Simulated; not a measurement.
# The band structure of SnSeS

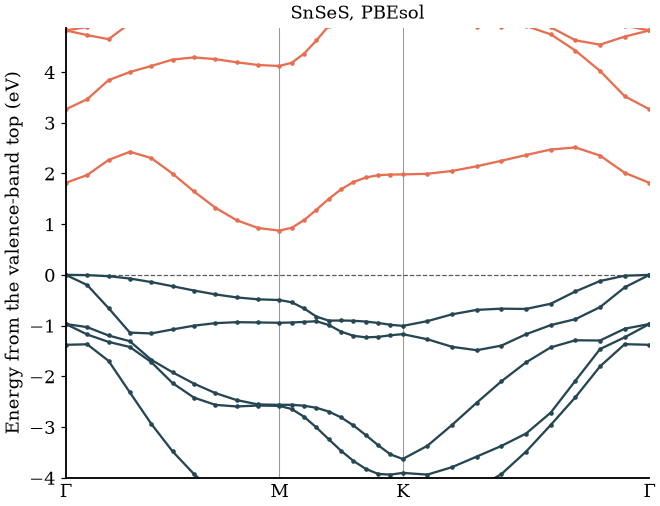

A single layer of SnSeS with a hexagonal cell, 3.1 Å from its lowest to its highest nuclei, a = 3.697 Å in the plane. These bands were computed with PBEsol (a plane-wave cutoff of 420 eV and 6 × 6 × 1 k-points). Dots are the computed points. Zero is the top of the valence band.

On the lines shown, the highest filled state is at Γ, the lowest empty one at M. The gap between them is 0.87 eV and indirect; the smallest vertical gap is 1.37 eV, at M. Spin–orbit coupling is left out.

| point | highest filled (eV) | lowest empty (eV) | difference (eV) |
| --- | --- | --- | --- |
| Γ | 0.00 | 1.81 | 1.81 |
| M | −0.50 | 0.87 | 1.37 |
| K | −1.01 | 1.98 | 2.99 |

Measured cost: 3.1 s on 8 threads of Arm Neoverse V1, shared host (SCF and bands, PBEsol, SnSeS, 3 atoms, k-mesh 6×6×1, cutoff 420 eV).
